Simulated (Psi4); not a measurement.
# Single-point calculation of C3H12GaN (part 1 of 2)

C3H12GaN, computed with wB97X-D/def2-SVP, UKS (Psi4 1.11).

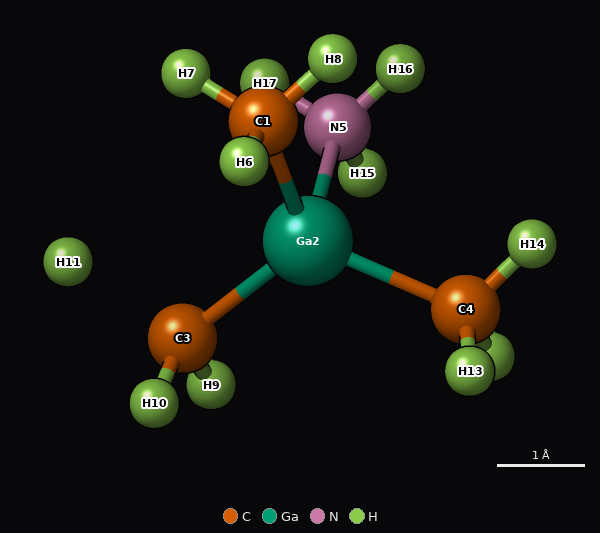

Figure 1. The structure (ball-and-stick view, seen at a tilt; atoms are numbered from 1 in the order of the input). Sticks mark near contacts.

**The input (calc.inp)**
```
memory 1.6 GB

molecule molecule1 {
  0 1
  C
  Ga 1 1.995284
  C 2 1.995284 1 117.87684
  C 2 1.995286 1 117.87358 3 -151.39695
  N 2 2.184753 1 98.46569 4 -104.30277
  H 1 1.094059 2 110.33871 3 75.66678
  H 1 1.094298 6 106.83173 2 122.27128
  H 1 1.0943 6 106.8306 7 115.45912
  H 3 1.094308 2 112.24283 1 165.17445
  H 3 1.094061 9 106.82903 2 -121.06242
  H 3 1.6414 10 106.83246 9 115.45796
  H 4 1.094306 2 112.24434 1 -165.32989
  H 4 1.094066 12 106.83099 2 121.06386
  H 4 1.094304 13 106.83024 12 -115.45792
  H 5 1.013425 2 110.75864 1 179.63279
  H 5 1.01342 15 108.14576 2 121.5535
  H 5 1.013425 16 108.14715 15 -116.89149
  symmetry c1
}

set basis def2-SVP
set reference uks
set guess_mix true

set reference uhf
set stability_analysis follow
set max_attempts 5
energy("scf")
set reference uks
set stability_analysis none
set guess read
set guess_mix false

energy("wb97x-d")
```

Launched with:
```bash
psi4 -n 1 calc.inp calc.out
```

**What the program printed**
```
Psi4 1.11 release

   => Loading Basis Set <=

    Name: DEF2-SVP
    Role: ORBITAL
    Keyword: BASIS

         ---------------------------------------------------------
                                   SCF
                              UHF Reference
                        1 Threads,   1525 MiB Core
         ---------------------------------------------------------

  ==> Geometry <==

    Molecular point group: c1
    Full point group: C1

    Geometry (in Angstrom), charge = 0, multiplicity = 1:

       Center              X                  Y                   Z               Mass
    ------------   -----------------  -----------------  -----------------  -----------------
         C           -0.181035388470    -0.042735838749    -2.020942992941    12.000000000000
         GA          -0.181035388470    -0.042735838749    -0.025658992941    68.925573500000
         C           -0.181035388470    -1.806476515678     0.907281018635    12.000000000000
         C           -1.025432378765     1.505801656439     0.907181599322    12.000000000000
         N            1.912954961683     0.491026506651     0.295974094769    14.003074004430
         H           -1.174952277343    -0.296695880825    -2.401204232779     1.007825032230
         H            0.514399624979    -0.779117685672    -2.435189333171     1.007825032230
         H            0.075877516745     0.937008629969    -2.435176049507     1.007825032230
         H            0.078136720506    -1.714810559202     1.966496374083     1.007825032230
         H           -1.175567302402    -2.260220798013     0.862650646243     1.007825032230
         H            0.859476611988    -2.873389745403     0.219367581391     1.007825032230
         H           -0.756228158921     1.547915796073     1.967021732973     1.007825032230
         H           -2.115817962346     1.429500212965     0.860088274966     1.007825032230
         H           -0.754732765037     2.462545899721     0.450165826629     1.007825032230
         H            2.120540384965     0.550208026860     1.286143812712     1.007825032230
         H            2.123773127355     1.388494040216    -0.124891470014     1.007825032230
         H            2.527676150063    -0.202278058998    -0.114485246009     1.007825032230

  Running in c1 symmetry.

  Rotational constants: A =      0.08883  B =      0.08751  C =      0.08386 [cm^-1]
  Rotational constants: A =   2663.06758  B =   2623.44677  C =   2513.95347 [MHz]
  Nuclear repulsion =  390.977952305149643

  Charge       = 0
  Multiplicity = 1
  Electrons    = 68
  Nalpha       = 34
  Nbeta        = 34

  ==> Algorithm <==

  SCF Algorithm Type is DF.
  DIIS enabled.
  MOM disabled.
  Fractional occupation disabled.
  Guess Type is SAD.
  Energy threshold   = 1.00e-06
  Density threshold  = 1.00e-06
  Integral threshold = 1.00e-12

  ==> Primary Basis <==

  Basis Set: DEF2-SVP
    Blend: DEF2-SVP
    Number of shells: 72
    Number of basis functions: 148
    Number of Cartesian functions: 155
    Spherical Harmonics?: true
    Max angular momentum: 2

   => Loading Basis Set <=

    Name: (DEF2-SVP AUX)
    Role: JKFIT
    Keyword: DF_BASIS_SCF

  ==> Integral Setup <==

  DFHelper Memory: AOs need 0.135 GiB; user supplied 1.118 GiB.
  SCF_SUBTYPE=INCORE selected. In-core MEM_DF algorithm will be used.
  Using in-core AOs.

  ==> MemDFJK: Density-Fitted J/K Matrices <==

    J tasked:                   Yes
    K tasked:                   Yes
    wK tasked:                   No
    Memory [MiB]:              1144
    Algorithm:                 Core
    Schwarz Cutoff:           1E-12
    Mask sparsity (%):       2.0727
    Fitting Condition:        1E-10

   => Auxiliary Basis Set <=

  Basis Set: (DEF2-SVP AUX)
    Blend: DEF2-UNIVERSAL-JKFIT
    Number of shells: 232
    Number of basis functions: 784
    Number of Cartesian functions: 971
    Spherical Harmonics?: true
    Max angular momentum: 5

  Minimum eigenvalue in the overlap matrix is 8.3512895106E-03.
  Reciprocal condition number of the overlap matrix is 1.4513335833E-03.
    Using symmetric orthogonalization.

  ==> Pre-Iterations <==

  SCF Guess: Superposition of Atomic Densities via on-the-fly atomic UHF (no occupation information).

   -------------------------
    Irrep   Nso     Nmo
   -------------------------
     A        148     148
   -------------------------
    Total     148     148
   -------------------------

  ==> Iterations <==

                           Total Energy        Delta E     RMS |[F,P]|

   @DF-UHF iter SAD: -2092.61451656902045   -2.09261e+03   0.00000e+00
  Mixing beta HOMO/LUMO orbitals (34,35)
   @DF-UHF iter   1: -2096.15985106560993   -3.54533e+00   1.60193e-02 DIIS/ADIIS
   @DF-UHF iter   2: -2093.97210334738247    2.18775e+00   2.79745e-02 DIIS/ADIIS
   @DF-UHF iter   3: -2095.84718382674282   -1.87508e+00   1.75173e-02 DIIS/ADIIS
   @DF-UHF iter   4: -2097.83798128326544   -1.99080e+00   1.01730e-03 DIIS/ADIIS
   @DF-UHF iter   5: -2097.85572954146664   -1.77483e-02   3.13646e-04 DIIS/ADIIS
   @DF-UHF iter   6: -2097.85726554784424   -1.53601e-03   1.21683e-04 DIIS/ADIIS
   @DF-UHF iter   7: -2097.85754413852464   -2.78591e-04   2.71824e-05 DIIS
   @DF-UHF iter   8: -2097.85756917976687   -2.50412e-05   9.43788e-06 DIIS
   @DF-UHF iter   9: -2097.85757193000063   -2.75023e-06   4.68806e-06 DIIS
   @DF-UHF iter  10: -2097.85757306740925   -1.13741e-06   2.25259e-06 DIIS
   @DF-UHF iter  11: -2097.85757341517001   -3.47761e-07   7.98429e-07 DIIS
  Energy and wave function converged.

    Wavefunction stable under totally symmetric rotations.
    Lowest totally symmetric eigenvalue: 0.010482
    Lowest UHF->UHF stability eigenvalues:
       A 0.010482

    Stability analysis over.

  ==> Post-Iterations <==

   @Spin Contamination Metric:   2.559317778E-05
   @S^2 Expected:                0.000000000E+00
   @S^2 Observed:                2.559317778E-05
   @S   Expected:                0.000000000E+00
   @S   Observed:                0.000000000E+00

    Orbital Energies [Eh]
    ---------------------

    Alpha Occupied:

       1A   -378.718196     2A    -48.087057     3A    -42.428866
       4A    -42.426193     5A    -42.426104     6A    -15.623391
       7A    -11.228132     8A    -11.178865     9A    -11.172965
      10A     -6.328203    11A     -4.426711    12A     -4.421484
      13A     -4.421088    14A     -1.208778    15A     -1.139317
      16A     -1.135782    17A     -1.135101    18A     -1.131688
      19A     -1.131636    20A     -0.890209    21A     -0.872878
      22A     -0.853596    23A     -0.706090    24A     -0.705381
      25A     -0.585618    26A     -0.531290    27A     -0.521929
      28A     -0.516078    29A     -0.509840    30A     -0.507497
      31A     -0.454375    32A     -0.420190    33A     -0.361001
      34A     -0.351750

    Alpha Virtual:

      35A      0.123966    36A      0.143788    37A      0.180771
      38A      0.197967    39A      0.211350    40A      0.230784
      41A      0.239990    42A      0.255713    43A      0.270613
      44A      0.286673    45A      0.295573    46A      0.301274
      47A      0.306872    48A      0.323747    49A      0.337938
      50A      0.362951    51A      0.411115    52A      0.506074
      53A      0.512681    54A      0.535114    55A      0.555566
      56A      0.558881    57A      0.643820    58A      0.665259
      59A      0.678400    60A      0.723063    61A      0.773854
      62A      0.775690    63A      0.779778    64A      0.784854
      65A      0.792308    66A      0.823589    67A      0.858912
      68A      0.870998    69A      0.894196    70A      0.898652
      71A      0.918987    72A      0.930702    73A      0.945160
      74A      0.951590    75A      0.959429    76A      0.974351
      77A      0.991776    78A      1.002391    79A      1.047787
      80A      1.056233    81A      1.084245    82A      1.100181
      83A      1.127327    84A      1.168211    85A      1.199946
      86A      1.230313    87A      1.435949    88A      1.436986
      89A      1.439807    90A      1.462403    91A      1.568848
      92A      1.577913    93A      1.613794    94A      1.672962
      95A      1.704144    96A      1.730643    97A      1.758891
      98A      1.808163    99A      1.842647   100A      1.848210
     101A      1.932509   102A      2.018290   103A      2.046422
     104A      2.059709   105A      2.060733   106A      2.073739
     107A      2.089735   108A      2.105581   109A      2.120419
     110A      2.125431   111A      2.134153   112A      2.153119
     113A      2.252971   114A      2.272489   115A      2.308457
     116A      2.317265   117A      2.329741   118A      2.372507
     119A      2.390190   120A      2.403588   121A      2.524894
     122A      2.546984   123A      2.553176   124A      2.568087
     125A      2.664954   126A      2.683846   127A      2.705190
     128A      2.730439   129A      2.743797   130A      2.774643
     131A      2.781575   132A      2.801914   133A      2.807111
     134A      2.815628   135A      2.841448   136A      3.086032
     137A      3.093709   138A      3.098307   139A      3.104211
     140A      3.166517   141A      3.234672   142A      3.319335
     143A      3.327898   144A      3.337136   145A      3.344978
     146A      3.349236   147A      3.676101   148A      3.678098

    Beta Occupied:

       1A   -378.718197     2A    -48.087057     3A    -42.428866
       4A    -42.426193     5A    -42.426102     6A    -15.623392
       7A    -11.228007     8A    -11.178855     9A    -11.172966
      10A     -6.328202    11A     -4.426710    12A     -4.421482
      13A     -4.421088    14A     -1.208780    15A     -1.139315
      16A     -1.135774    17A     -1.135097    18A     -1.131684
      19A     -1.131634    20A     -0.890166    21A     -0.872870
      22A     -0.853242    23A     -0.706090    24A     -0.705382
      25A     -0.585612    26A     -0.531220    27A     -0.521922
      28A     -0.516062    29A     -0.509835    30A     -0.507496
      31A     -0.454351    32A     -0.420257    33A     -0.360945
      34A     -0.351827

    Beta Virtual:

      35A      0.124000    36A      0.143725    37A      0.180823
      38A      0.198031    39A      0.211315    40A      0.230796
      41A      0.240030    42A      0.255706    43A      0.270630
      44A      0.286677    45A      0.295598    46A      0.301276
      47A      0.306881    48A      0.323763    49A      0.338012
      50A      0.362981    51A      0.411127    52A      0.506070
      53A      0.512704    54A      0.535121    55A      0.555596
      56A      0.558875    57A      0.643570    58A      0.665280
      59A      0.678416    60A      0.722800    61A      0.773860
      62A      0.775694    63A      0.779786    64A      0.784862
      65A      0.792310    66A      0.823682    67A      0.858918
      68A      0.870999    69A      0.894248    70A      0.898675
      71A      0.919042    72A      0.930743    73A      0.945196
      74A      0.951655    75A      0.959475    76A      0.974430
      77A      0.991801    78A      1.002455    79A      1.047819
      80A      1.056244    81A      1.084250    82A      1.100202
      83A      1.127352    84A      1.168206    85A      1.199947
      86A      1.230316    87A      1.435950    88A      1.436978
      89A      1.439819    90A      1.462425    91A      1.568849
      92A      1.577916    93A      1.613869    94A      1.672974
      95A      1.704096    96A      1.730482    97A      1.758483
      98A      1.808163    99A      1.842646   100A      1.848208
     101A      1.932232   102A      2.018162   103A      2.046428
     104A      2.059706   105A      2.060731   106A      2.073747
     107A      2.089739   108A      2.105571   109A      2.120429
     110A      2.125434   111A      2.134152   112A      2.153179
     113A      2.253024   114A      2.272494   115A      2.308476
     116A      2.317287   117A      2.329750   118A      2.372524
     119A      2.390191   120A      2.403601   121A      2.524929
     122A      2.547078   123A      2.553199   124A      2.568211
     125A      2.664963   126A      2.683862   127A      2.705203
     128A      2.730454   129A      2.743883   130A      2.774665
     131A      2.781589   132A      2.801921   133A      2.807111
     134A      2.815632   135A      2.841470   136A      3.086036
     137A      3.093709   138A      3.098306   139A      3.104212
     140A      3.166593   141A      3.234672   142A      3.319349
     143A      3.327937   144A      3.337143   145A      3.344985
     146A      3.349250   147A      3.676102   148A      3.678097

    Final Occupation by Irrep:
              A
    DOCC [    34 ]
    SOCC [     0 ]
    NA   [    34 ]
    NB   [    34 ]

  @DF-UHF Final Energy: -2097.85757341517001

   => Energetics <=

    Nuclear Repulsion Energy =            390.9779523051496426
    One-Electron Energy =               -3700.5577614188682674
    Two-Electron Energy =                1211.7222356985482747
    Total Energy =                      -2097.8575734151700090

  UHF NO Occupations:
  HONO-2 :   32  A 2.0000000
  HONO-1 :   33  A 1.9999999
  HONO-0 :   34  A 1.9999873
  LUNO+0 :   35  A 0.0000127
  LUNO+1 :   36  A 0.0000001
  LUNO+2 :   37  A 0.0000000
  LUNO+3 :   38  A 0.0000000

Computation Completed

Properties will be evaluated at   0.000000,   0.000000,   0.000000 [a0]

Properties computed using the SCF density matrix

 Multipole Moments:

 ------------------------------------------------------------------------------------
     Multipole            Electronic (a.u.)      Nuclear  (a.u.)        Total (a.u.)
 ------------------------------------------------------------------------------------

 L = 1.  Multiply by 2.5417464519 to convert [e a0] to [Debye]
 Dipole X            :         -1.8377101            3.3564379            1.5187277
 Dipole Y            :          0.3200188            0.4555567            0.7755755
 Dipole Z            :          0.1547521            0.2617187            0.4164707
 Magnitude           :                                                    1.7554199

 ------------------------------------------------------------------------------------

	total time  =         26 seconds =       0.43 minutes

   => Loading Basis Set <=

    Name: DEF2-SVP
    Role: ORBITAL
    Keyword: BASIS

   => WB97X-D: Empirical Dispersion <=

    Chai and Head-Gordon Dispersion Correction

        s6 =       1.000000
```

The Psi4 run behind this (17 atoms in its input) took 77 s of wall time on one thread of AMD EPYC 7R43 (Zen 3). The host was shared with other jobs, which can slow a run.
